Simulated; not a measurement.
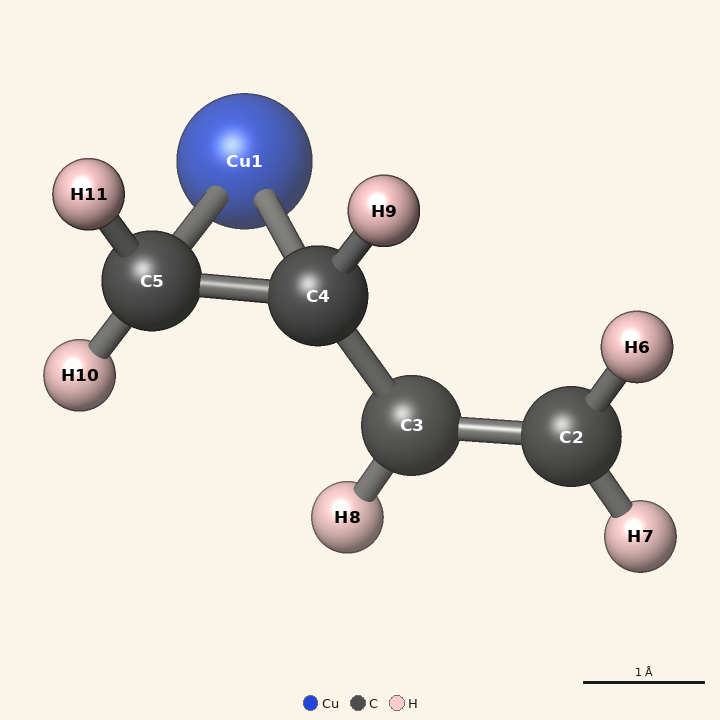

Simulated data, not a measurement (program: the program).

Orthographic view. Depth is shown by fading: the farther an atom, the more it takes the colour of the background. The species has charge +1 and is a spin singlet. Geometry: a pair of rigid molecules at a changed separation. Other spin states may lie lower.

Write a Z-matrix (Å, degrees) in the order of the atom numbers, with these reference atoms: 2 to 1; 3 to 2, 1; 4 to 3, 2, 1; 5 to 4, 3, 2; 6 to 2, 3, 4; 7 to 2, 6, 3; 8 to 3, 2, 7; 9 to 4, 5, 1; 10 to 5, 4, 9; 11 to 5, 10, 4.

```
Cu 
C    1   3.709
C    2   1.336   1    36.4
C    3   1.445   2   121.5   1   -53.5
C    4   1.380   3   125.2   2  -175.9
H    2   1.085   3   121.6   4    -1.6
H    2   1.083   6   117.0   3  -179.1
H    3   1.087   2   120.6   7     0.0
H    4   1.091   5   118.3   1    93.4
H    5   1.088   4   120.5   9  -168.8
H    5   1.086  10   117.1   4  -163.4
```

Time and hardware: the PBE-D4/def2-TZVPPD run behind this (11 atoms in its input) took 2.1 s (wall time) on one NVIDIA H100 GPU, with 2 threads (processor not recorded). The GPU was shared with other jobs. The program was a development build.
